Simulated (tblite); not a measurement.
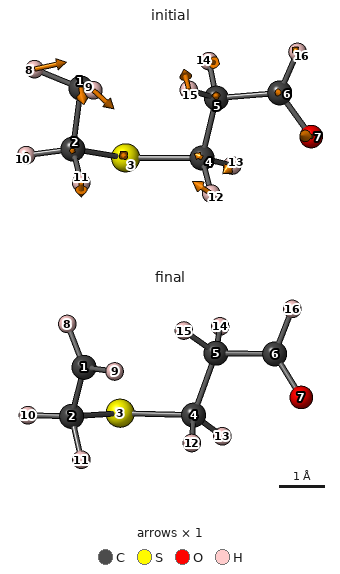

The structure of C$_{5}$H$_{9}$OS (multiplicity 2) before (top) and after (bottom) a relaxation, at one scale. The orange arrows give the displacements, at their true length.

Style: ball-and-stick. Shown at a tilt.

Theory: GFN2-xTB geometry optimisation, gas phase (tblite). 

> Describe what moved and what it gained.

The largest move after the best rigid fit is that of H8, 0.76 Å. Largest moves by element: H 0.76 Å, O 0.61 Å, C 0.51 Å, S 0.27 Å. Among the contacts that change: C2–S3 1.801 → 1.932 Å, C1–C2 1.505 → 1.427 Å, C1–H8 1.129 → 1.074 Å, C1–H9 1.121 → 1.074 Å. Bond angles that change, for instance: C2–C1–H8 104.4° → 120.3°, H8–C1–H9 102.4° → 118.2°, C2–S3–C4 115.2° → 100.1°. Among other motions, groups turn about S3–C4 by about 25°. After 131 geometry steps the energy has fallen by 1.386 eV.

The GFN2-xTB geometry optimisation behind this (16 atoms in its input) took 0.69 s on one thread of Arm Neoverse V2, with a peak memory of 0.18 GiB. The host was shared with other jobs, which can slow a run.
